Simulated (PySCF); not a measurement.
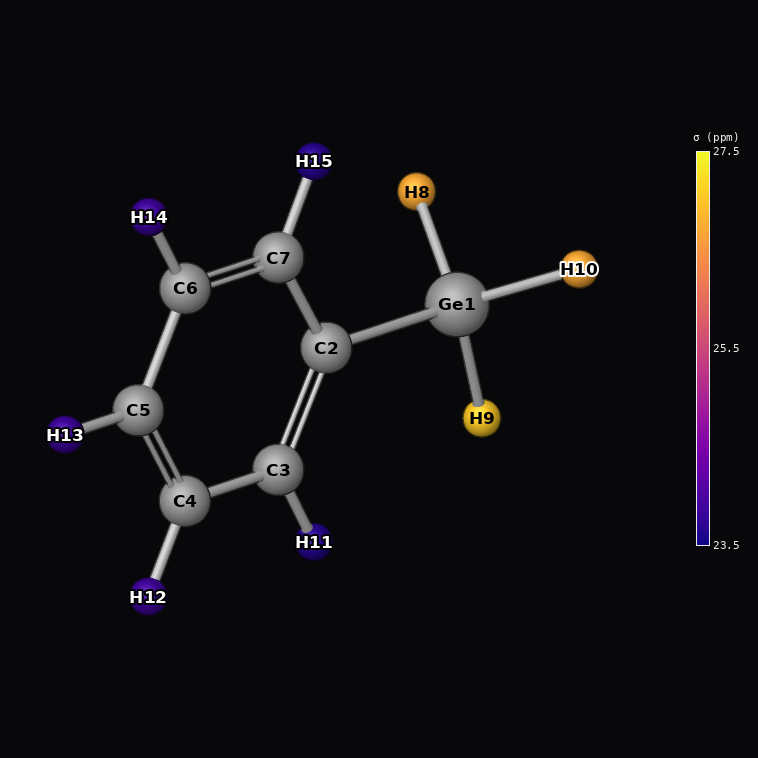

Atoms are coloured by their isotropic NMR shieldings (H only, the others grey). The geometry was computed by an optimisation with PBE0-D3(BJ)/def2-SVP. No frequency run is at hand to confirm it as a minimum. Level of theory: GIAO mPW1PW91/pcSseg-1 NMR shielding, non-relativistic, gas phase (PySCF 2.14.0).

List the isotropic NMR shieldings of the H atoms.

```tsv
atom	σ (ppm)
H8	26.75
H9	27.05
H10	26.73
H11	23.66
H12	23.89
H13	23.86
H14	23.87
H15	23.70
```

Cost: the mPW1PW91/pcSseg-1 NMR shielding run behind this (15 atoms in its input) took 37 s on one thread (processor not recorded).
